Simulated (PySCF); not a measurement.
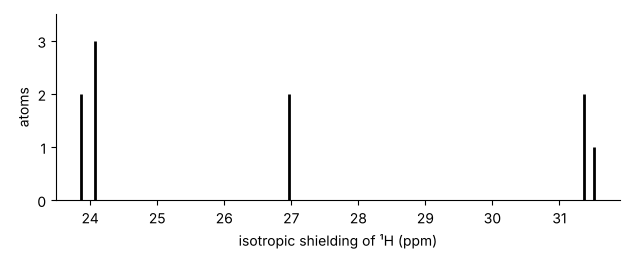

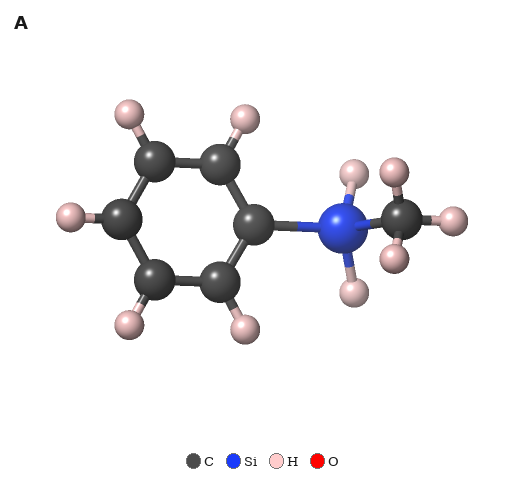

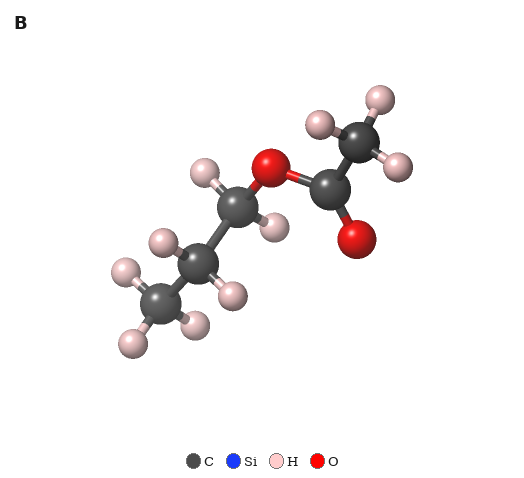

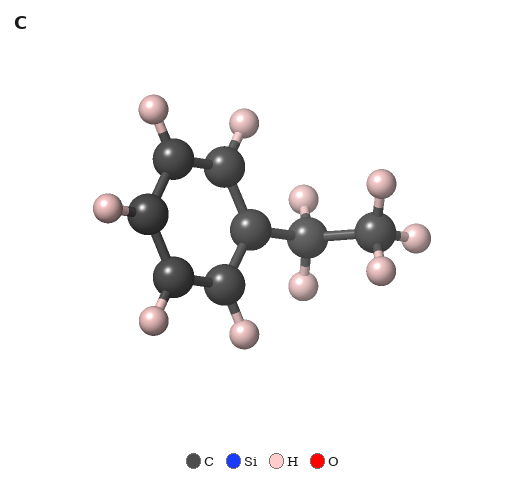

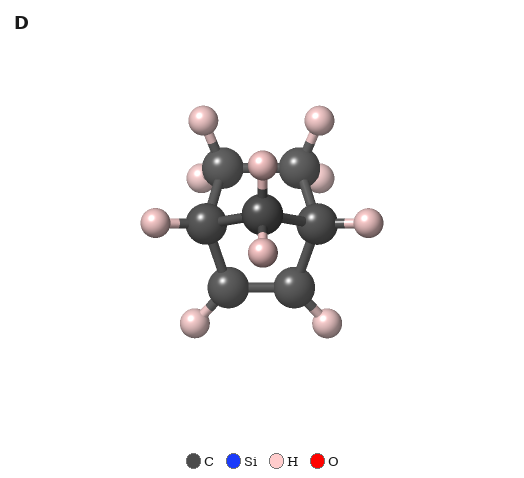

The sticks are computed shieldings of one of the molecules, for one fixed geometry (GFN2-xTB) with near-equal lines merged to their mean. Low shielding means a high chemical shift. Method: GIAO PBE0/pcSseg-1 NMR shielding, non-relativistic, gas phase (PySCF 2.14.0).

**Which molecule gives this pattern?**

A, `C[SiH2]c1ccccc1`. Its 10 H atoms give lines at 23.87 (2 atoms), 24.07 (3 atoms), 26.97 (2 atoms), 31.37 (2 atoms), 31.52 ppm.

The geometry is semi-empirical. Around Si such bond lengths and angles can be off by a tenth of an ångström or more and by several degrees, and values that hang on the shape move with them.

Cost: 4 timed runs behind this (PBE0/pcSseg-1 NMR shielding; inputs of 17 to 18 atoms) needed 18 to 26 s of wall time each, on one thread of Intel Xeon at 2.3 GHz (where recorded). Some hosts were shared with other jobs.
